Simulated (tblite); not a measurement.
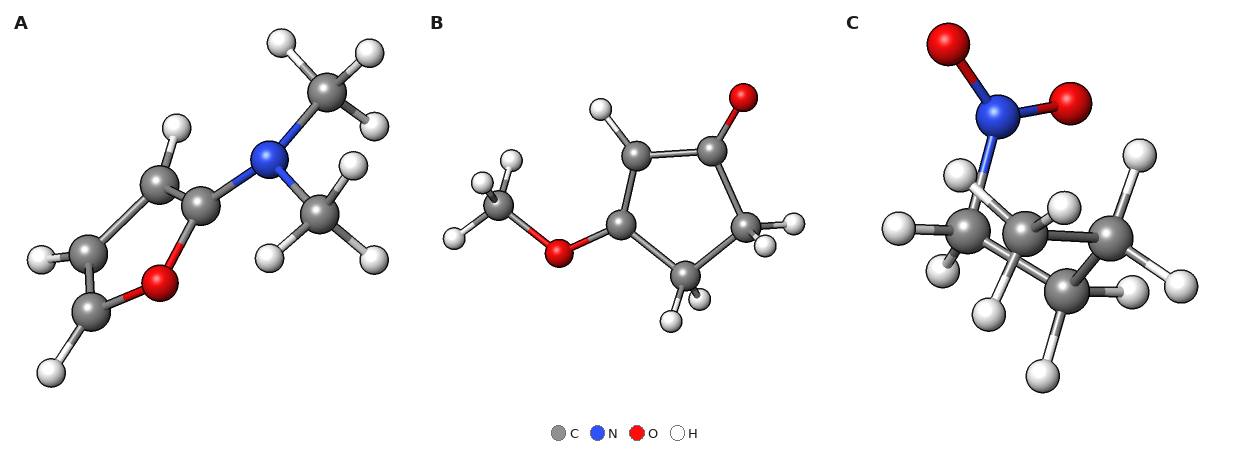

(Drawn from a calculation with tblite.)

```xyz
17
charge 0, multiplicity 1
C    -1.6360   -1.1791    0.0050
N    -0.9781   -0.0147    0.5505
C    -1.6845    1.2317    0.3514
C     0.3969    0.0190    0.4411
C     1.3117   -0.9759    0.2182
C     2.5858   -0.3586    0.3159
C     2.3604    0.9495    0.5849
O     1.0246    1.1925    0.6609
H    -1.1792   -2.0770    0.4155
H    -2.6834   -1.1546    0.3027
H    -1.5811   -1.2223   -1.0908
H    -1.1537    2.0286    0.8658
H    -1.7760    1.4940   -0.7107
H    -2.6832    1.1383    0.7774
H     1.1198   -2.0082    0.0148
H     3.5371   -0.8360    0.1966
H     3.0120    1.7847    0.7404
```

### Which picture belongs to the input above?

A. The file holds C6H9NO, `CN(C)c1ccco1`.
